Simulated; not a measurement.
CHOS: several calculations on one system

## 1. Relaxation

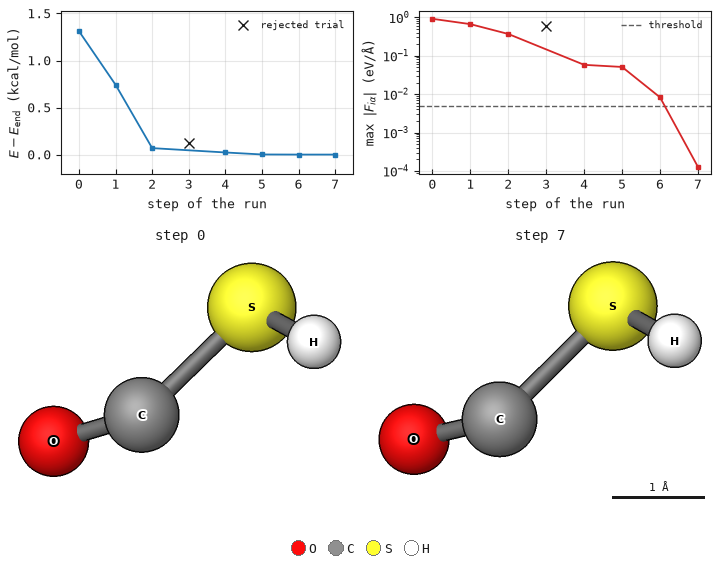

First and last geometry of a relaxation of CHOS (multiplicity 2), with the history of the run. A ball-and-stick model, seen from a free direction.

The calculation used UKS PBE0-D4/def2-TZVP. Settings: force threshold 0.005 eV/Å; at most 200 steps.

What do the curves and the structures tell?

It converged. The energy falls by 1.31 kcal/mol in 6 accepted moves (7 points after the start). Largest force component: 0.91 eV/Å at the start, 0.00013 eV/Å at the end. The line search rejected the trial step at point 3 of the run, counted from 0. The atom that moves furthest after the best rigid fit is the C atom (0.063 Å). By element the largest moves are C 0.063 Å, O 0.031 Å, S 0.020 Å, H 0.015 Å. Near-neighbour distances that change, for instance: C–S 1.699 → 1.773 Å, C–O 1.177 → 1.169 Å. Bond angles that change, for instance: O–C–S 134.8° → 129.1°. The run took roughly 29 core-seconds on a shared host.

## 2. Distortion

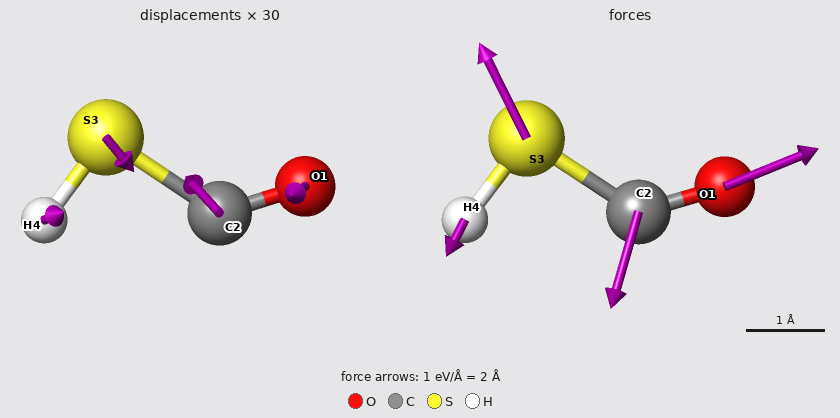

Left: CHOS (multiplicity 2), with purple arrows for the displacements applied to it. Right: the displaced structure with the computed forces. The picture is a ball-and-stick view, seen face on.

These are results of UKS PBE0-D4/def2-TZVPP, not measurements.

### Where do the forces point?

All atoms are moved at random (σ = 0.02 Å) from the PBE0-D4/def2-TZVP minimum. It costs 0.40 kcal/mol. The largest force is 0.69 eV/Å, on S3. The forces point partly back along the displacements (cosine −0.56). At other levels of theory the same distortion costs 0.87 kcal/mol (UKS PBE-D4/def2-TZVPP), 0.59 kcal/mol (UKS r2SCAN-D4/def2-TZVPP), 0.61 kcal/mol (UKS wB97M-V/def2-TZVPP), 0.89 kcal/mol (UHF-CCSD(T), frozen core/def2-TZVPP). Among the bonded contacts that change: C2–S3 1.773 → 1.735 Å, S3–H4 1.341 → 1.331 Å.

## 3. Distortion

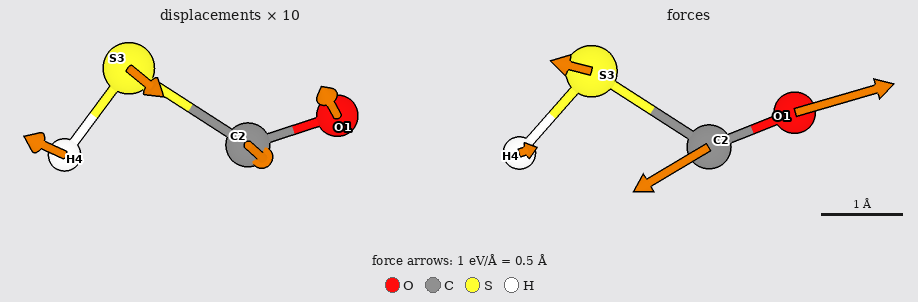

Left: CHOS (multiplicity 2), with orange arrows for the displacements applied to it. Right: the displaced structure with the computed forces. The picture is a ball-and-stick view, seen face on.

Method: UKS wB97M-V/def2-TZVPP.

### Describe the distortion and the response.

All atoms are moved at random (σ = 0.12 Å) from the PBE0-D4/def2-TZVP minimum. The energy rises by 1.70 kcal/mol. The largest force is 2.6 eV/Å, on O1. The forces have little in common with the displacements (cosine −0.27). At other levels of theory the same distortion costs 2.63 kcal/mol (UKS PBE-D4/def2-TZVPP), 2.14 kcal/mol (UKS r2SCAN-D4/def2-TZVPP), 1.79 kcal/mol (UKS PBE0-D4/def2-TZVPP), 2.41 kcal/mol (UHF-CCSD(T), frozen core/def2-TZVPP). Among the bonded contacts that change: O1–C2 1.169 → 1.147 Å, C2–S3 1.773 → 1.758 Å, S3–H4 1.341 → 1.353 Å. Among the angles between lasting bonds that change: C2–S3–H4 93.4° → 98.5°, O1–C2–S3 129.1° → 124.2°.
